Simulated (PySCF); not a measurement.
**CH4ClGa: NMR shifts at several levels of theory**

Aim: compute the NMR shifts of CH4ClGa (`[CH3][GaH][Cl]`) at several levels, and see how far they spread and what each costs.

The runs use PySCF 2.14.0, with density-fitted response routines of our own; the level of theory stands in each step. All values are computed, except where a source is named. Atoms count from 0, in the outputs and in this text.

1 further run of the same task is left out (for a known fault of the program).

## (1) The molecule as given

7 atoms, charge 0, multiplicity 1; geometry from: GFN2-xTB. The atoms were then displaced at random by about 0.01 Å, so the start is not that level's minimum.

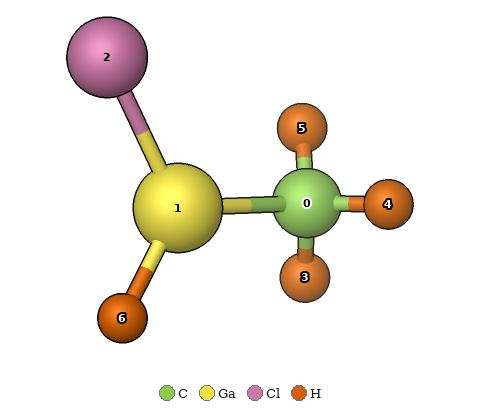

The starting geometry (carbon green, gallium yellow, chlorine pink, hydrogen orange), atoms numbered.

## (2) Optimising the geometry at PBE0-D3(BJ)/def2-SVP

Job settings and geometry (Å):

```
{"job": {"xc": "PBE0", "basis": "def2-SVP", "d3": "d3bj", "grid": 1, "shake": 0.01, "kind": "geom"}, "charge": 0, "multiplicity": 1}
C     -0.941330    -0.203800    -0.137400
Ga     0.973610     0.347550     0.127830
Cl     2.433410    -1.117190     0.292490
H     -1.484160     0.544160    -0.747460
H     -1.471780    -0.282870     0.811270
H     -0.990090    -1.150200    -0.636800
H      1.514280     1.833260     0.240150
```

On the command line:

```bash
> OMP_NUM_THREADS=1 python probes_run.py task.json out
```

The driver reads the jobs from task.json and runs them one after another.

The program printed:

```text
step   0  E = -2424.74315749  max force = 0.034340
step   1  E = -2424.74651835  max force = 0.012877
step   2  E = -2424.74741416  max force = 0.005270
step   3  E = -2424.74757753  max force = 0.002403
step   4  E = -2424.74759300  max force = 0.000513
step   5  E = -2424.74760162  max force = 0.000284
optimisation converged
```

Run time: 12 s. Hardware: 1 thread of Arm Neoverse V2, shared host; peak memory 0.36 GiB.

The steps of the relaxation:

```
step  energy from step 0 (eV)  largest force component (eV/Å)
   0                   0.0000                          1.7658
   1                  -0.0915                          0.6622
   2                  -0.1158                          0.2710
   3                  -0.1203                          0.1236
   4                  -0.1207                          0.0264
   5                  -0.1209                          0.0146
```

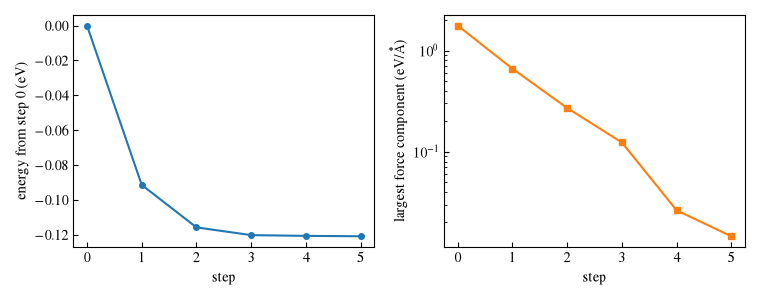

Energy and force, step by step.

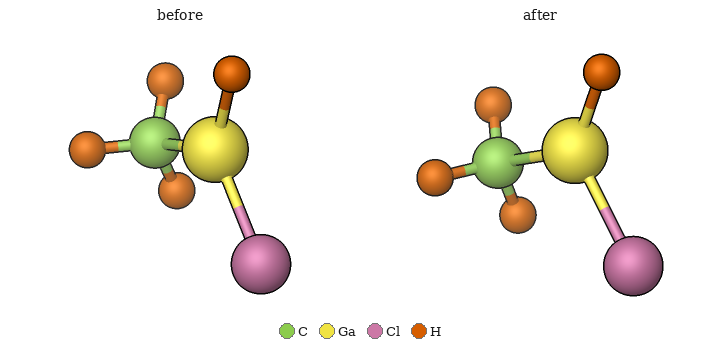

The geometry before (left) and after (right).

Distances of close pairs at the start and the end, largest changes first:

```
   bond  before (Å)  after (Å)  change (Å)
Ga1–Cl2       2.075      2.164      +0.090
 C0–Ga1       2.010      1.951      -0.059
  C0–H5       1.071      1.099      +0.028
 Ga1–H6       1.585      1.561      -0.024
  C0–H4       1.090      1.102      +0.012
  C0–H3       1.107      1.099      -0.008
```

The final coordinates are the input of the step that follows.

```
                         at the end point                 value
  point group (found at 0.08 Å tolerance)                    C1
rotational constants (GHz, main isotopes)  13.354, 3.218, 2.636
                        dipole moment (D)                  2.46
```

## (3) Nuclear shieldings: PBE0/pcSseg-2

Job settings and geometry (Å):

```
{"job": {"kind": "nmr", "xc": "PBE0", "basis": "pcSseg-2", "pop": false}, "charge": 0, "multiplicity": 1}
C     -0.914516    -0.258300     0.054881
Ga     0.881430     0.486904    -0.104018
Cl     2.467633    -0.985320    -0.093975
H     -1.672002     0.383602    -0.416567
H     -1.165499    -0.358430     1.123472
H     -0.944335    -1.261717    -0.393443
H      1.383903     1.960655    -0.221664
```

With the program's defaults for keys left out, this is: GIAO PBE0/pcSseg-2 NMR shielding, non-relativistic, gas phase.

The program printed:

```text
coarse grid: 28800 points
cycle   1  E = -2425.1343768781  dE = -5.408e-01  |g| = 1.171e+00  |ddm| = 1.799e+00
cycle   2  E = -2425.0191908204  dE =  1.152e-01  |g| = 1.619e+00  |ddm| = 9.744e-01
cycle   3  E = -2425.2420703783  dE = -2.229e-01  |g| = 9.112e-02  |ddm| = 5.940e-01
cycle   4  E = -2425.2424567459  dE = -3.864e-04  |g| = 3.727e-02  |ddm| = 4.885e-02
cycle   5  E = -2425.2427850420  dE = -3.283e-04  |g| = 4.538e-03  |ddm| = 2.514e-02
cycle   6  E = -2425.2427899219  dE = -4.880e-06  |g| = 2.207e-03  |ddm| = 5.339e-03
final grid: 57736 points
cycle   7  E = -2425.2427658449  dE =  2.329e-07  |g| = 2.433e-03  |ddm| = 3.681e-03
cycle   8  E = -2425.2427651624  dE =  6.825e-07  |g| = 2.922e-03  |ddm| = 3.963e-03
cycle   9  E = -2425.2427672040  dE = -2.042e-06  |g| = 2.323e-04  |ddm| = 2.156e-03
cycle  10  E = -2425.2427672160  dE = -1.201e-08  |g| = 2.552e-05  |ddm| = 1.555e-04
cycle  11  E = -2425.2427672161  dE = -4.320e-11  |g| = 4.065e-06  |ddm| = 9.252e-06
converged SCF energy = -2425.2427672161

GIAO shielding tensors (ppm)
atom      isotropic    diamagn.    paramagn.     s11        s22        s33       span
  0 C      182.417     241.098     -58.681    169.364    181.144    196.744     27.380
  1 Ga    1195.337    2638.826   -1443.489    946.753   1211.590   1427.668    480.915
  2 Cl     827.623    1148.575    -320.952    558.557    906.191   1018.119    459.561
  3 H       30.779      28.484       2.295     26.154     27.580     38.604     12.450
  4 H       31.038      28.425       2.614     26.779     28.056     38.280     11.501
  5 H       30.721      28.562       2.159     25.689     29.174     37.300     11.611
  6 H       24.987      27.431      -2.444     19.142     19.602     36.218     17.076
```

It took 11 s on 1 thread of Arm Neoverse V2, shared host; peak memory 0.86 GiB.

Shifts follow as δ = σ(reference) − σ, with reference shieldings (ppm) from runs at the same level and on the same kind of geometry: ¹H TMS 31.25, ¹³C TMS 184.1, ⁷¹Ga GaH4- 1718, ³⁵Cl HCl 941. The references are single molecules in the gas phase. Shifts against hydride references such as AlH4− lie on their own scale. Atoms listed in one row are averaged.

```
     atoms                               environment  σ (ppm)  δ (ppm)
        C0                methyl carbon bonded to Ga    182.4      1.7
        H6          hydrogen on a Ga bonded to C, Cl    24.99     6.26
H3, H4, H5  hydrogen on a methyl carbon bonded to Ga    30.85     0.40
       Ga1                     Ga bonded to C, Cl, H     1195      522
       Cl2                     chlorine bonded to Ga      828      113
```

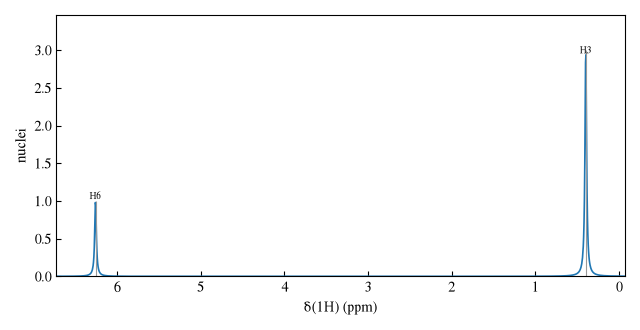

¹H lines at the computed shifts, without couplings. Lines are broadened to a width of 0.02 ppm (Lorentzian).

## (4) Shielding tensors: mPW1PW91/pcSseg-2

Same as in step 3 but for these lines:

```diff
@@ -1,2 +1,2 @@
-{"job": {"kind": "nmr", "xc": "PBE0", "basis": "pcSseg-2", "pop": false}, "charge": 0, "multiplicity": 1}
+{"job": {"kind": "nmr", "xc": "mPW1PW91", "basis": "pcSseg-2", "pop": false}, "charge": 0, "multiplicity": 1}
 C     -0.914516    -0.258300     0.054881
```

Method: GIAO mPW1PW91/pcSseg-2 NMR shielding, non-relativistic, gas phase.

The program printed:

```text
coarse grid: 28800 points
cycle   1  E = -2425.7647204102  dE = -5.388e-01  |g| = 1.157e+00  |ddm| = 1.795e+00
cycle   2  E = -2425.6507896676  dE =  1.139e-01  |g| = 1.603e+00  |ddm| = 9.778e-01
cycle   3  E = -2425.8716401361  dE = -2.209e-01  |g| = 9.154e-02  |ddm| = 5.941e-01
cycle   4  E = -2425.8720176519  dE = -3.775e-04  |g| = 3.867e-02  |ddm| = 5.004e-02
cycle   5  E = -2425.8723693434  dE = -3.517e-04  |g| = 4.507e-03  |ddm| = 2.586e-02
cycle   6  E = -2425.8723741418  dE = -4.798e-06  |g| = 2.247e-03  |ddm| = 5.391e-03
final grid: 57736 points
cycle   7  E = -2425.8723379154  dE =  2.542e-07  |g| = 2.479e-03  |ddm| = 3.754e-03
cycle   8  E = -2425.8723371937  dE =  7.217e-07  |g| = 2.988e-03  |ddm| = 4.039e-03
cycle   9  E = -2425.8723393243  dE = -2.131e-06  |g| = 2.311e-04  |ddm| = 2.200e-03
cycle  10  E = -2425.8723393360  dE = -1.165e-08  |g| = 2.678e-05  |ddm| = 1.532e-04
cycle  11  E = -2425.8723393360  dE = -5.502e-11  |g| = 4.042e-06  |ddm| = 9.368e-06
converged SCF energy = -2425.8723393360

GIAO shielding tensors (ppm)
atom      isotropic    diamagn.    paramagn.     s11        s22        s33       span
  0 C      181.554     241.247     -59.692    168.594    180.230    195.839     27.245
  1 Ga    1191.129    2639.209   -1448.081    942.950   1207.694   1422.742    479.792
  2 Cl     827.193    1148.821    -321.629    557.248    907.803   1016.527    459.278
  3 H       30.822      28.472       2.350     26.229     27.642     38.595     12.366
  4 H       31.074      28.411       2.662     26.841     28.114     38.267     11.426
  5 H       30.755      28.543       2.212     25.745     29.231     37.289     11.544
  6 H       25.044      27.474      -2.430     19.206     19.659     36.266     17.059
```

Run time: 11 s. Hardware: 1 thread of Arm Neoverse V2, shared host; peak memory 0.86 GiB.

Key values: δ C0 2.0, Ga1 520, Cl2 110, H6 6.25, H3 0.41 ppm (means over like atoms).

## (5) Nuclear shieldings: WP04/pcSseg-2

Same as in step 4 but for these lines:

```diff
@@ -1,2 +1,2 @@
-{"job": {"kind": "nmr", "xc": "mPW1PW91", "basis": "pcSseg-2", "pop": false}, "charge": 0, "multiplicity": 1}
+{"job": {"kind": "nmr", "xc": "WP04", "basis": "pcSseg-2", "pop": false}, "charge": 0, "multiplicity": 1}
 C     -0.914516    -0.258300     0.054881
```

Level: GIAO WP04/pcSseg-2 NMR shielding, non-relativistic, gas phase.

The program printed:

```text
coarse grid: 28800 points
cycle   1  E = -2441.5676004687  dE = -5.272e-01  |g| = 7.693e-01  |ddm| = 1.820e+00
cycle   2  E = -2441.4382262106  dE =  1.294e-01  |g| = 1.050e+00  |ddm| = 1.242e+00
cycle   3  E = -2441.6818061401  dE = -2.436e-01  |g| = 1.626e-01  |ddm| = 7.984e-01
cycle   4  E = -2441.6839524836  dE = -2.146e-03  |g| = 7.141e-02  |ddm| = 8.135e-02
cycle   5  E = -2441.6845917022  dE = -6.392e-04  |g| = 1.023e-02  |ddm| = 3.938e-02
cycle   6  E = -2441.6846216820  dE = -2.998e-05  |g| = 2.985e-03  |ddm| = 1.107e-02
cycle   7  E = -2441.6846233937  dE = -1.712e-06  |g| = 1.029e-03  |ddm| = 2.756e-03
final grid: 57736 points
cycle   8  E = -2441.6845835794  dE =  5.493e-08  |g| = 1.421e-03  |ddm| = 2.349e-03
cycle   9  E = -2441.6845831103  dE =  4.691e-07  |g| = 2.043e-03  |ddm| = 2.458e-03
cycle  10  E = -2441.6845840222  dE = -9.119e-07  |g| = 9.687e-05  |ddm| = 1.432e-03
cycle  11  E = -2441.6845840252  dE = -3.006e-09  |g| = 2.106e-05  |ddm| = 9.652e-05
cycle  12  E = -2441.6845840253  dE = -9.504e-11  |g| = 1.945e-06  |ddm| = 1.578e-05
converged SCF energy = -2441.6845840253

GIAO shielding tensors (ppm)
atom      isotropic    diamagn.    paramagn.     s11        s22        s33       span
  0 C      169.262     241.671     -72.408    158.472    166.131    183.185     24.713
  1 Ga    1228.715    2644.479   -1415.763   1008.915   1224.724   1452.507    443.592
  2 Cl     832.626    1152.970    -320.344    574.853    943.743    979.283    404.429
  3 H       31.161      29.236       1.924     26.964     28.165     38.353     11.389
  4 H       31.331      29.237       2.094     27.469     28.638     37.887     10.418
  5 H       31.065      29.318       1.747     26.442     29.718     37.035     10.593
  6 H       26.043      28.182      -2.139     20.231     20.766     37.133     16.902
```

Run time: 12 s. Hardware: 1 thread of Arm Neoverse V2, shared host; peak memory 0.86 GiB.

Key values: δ C0 2.8, Ga1 438, Cl2 68, H6 5.57, H3 0.43 ppm (means over like atoms).

## (6) Nuclear shieldings: B97-2/pcSseg-2

Same as in step 5 but for these lines:

```diff
@@ -1,2 +1,2 @@
-{"job": {"kind": "nmr", "xc": "WP04", "basis": "pcSseg-2", "pop": false}, "charge": 0, "multiplicity": 1}
+{"job": {"kind": "nmr", "xc": "B97-2", "basis": "pcSseg-2", "pop": false}, "charge": 0, "multiplicity": 1}
 C     -0.914516    -0.258300     0.054881
```

Method: GIAO B97-2/pcSseg-2 NMR shielding, non-relativistic, gas phase.

The program printed:

```text
coarse grid: 28800 points
cycle   1  E = -2426.1231997686  dE = -5.493e-01  |g| = 1.023e+00  |ddm| = 1.799e+00
cycle   2  E = -2426.0191627635  dE =  1.040e-01  |g| = 1.428e+00  |ddm| = 9.682e-01
cycle   3  E = -2426.2170094713  dE = -1.978e-01  |g| = 1.019e-01  |ddm| = 5.931e-01
cycle   4  E = -2426.2174636195  dE = -4.541e-04  |g| = 4.409e-02  |ddm| = 5.537e-02
cycle   5  E = -2426.2179127558  dE = -4.491e-04  |g| = 4.909e-03  |ddm| = 2.949e-02
cycle   6  E = -2426.2179186785  dE = -5.923e-06  |g| = 2.383e-03  |ddm| = 6.002e-03
final grid: 57736 points
cycle   7  E = -2426.2178823509  dE =  5.359e-07  |g| = 2.797e-03  |ddm| = 4.072e-03
cycle   8  E = -2426.2178810654  dE =  1.286e-06  |g| = 3.590e-03  |ddm| = 4.681e-03
cycle   9  E = -2426.2178842095  dE = -3.144e-06  |g| = 2.568e-04  |ddm| = 2.615e-03
cycle  10  E = -2426.2178842218  dE = -1.236e-08  |g| = 3.753e-05  |ddm| = 1.622e-04
cycle  11  E = -2426.2178842220  dE = -1.201e-10  |g| = 3.197e-06  |ddm| = 1.275e-05
converged SCF energy = -2426.2178842220

GIAO shielding tensors (ppm)
atom      isotropic    diamagn.    paramagn.     s11        s22        s33       span
  0 C      181.523     241.397     -59.874    169.289    179.799    195.481     26.192
  1 Ga    1206.643    2639.992   -1433.349    963.928   1216.910   1439.091    475.163
  2 Cl     832.390    1149.203    -316.813    569.275    914.688   1013.206    443.931
  3 H       30.894      28.557       2.337     26.352     27.737     38.595     12.243
  4 H       31.130      28.528       2.601     26.950     28.214     38.225     11.275
  5 H       30.828      28.653       2.175     25.877     29.323     37.285     11.408
  6 H       25.172      27.615      -2.443     19.342     19.807     36.366     17.024
```

It took 12 s on 1 thread of Arm Neoverse V2, shared host; peak memory 0.86 GiB.

In short: δ C0 1.9, Ga1 506, Cl2 104, H6 6.19, H3 0.41 ppm (means over like atoms).

(Continued in part 2 of 2.)
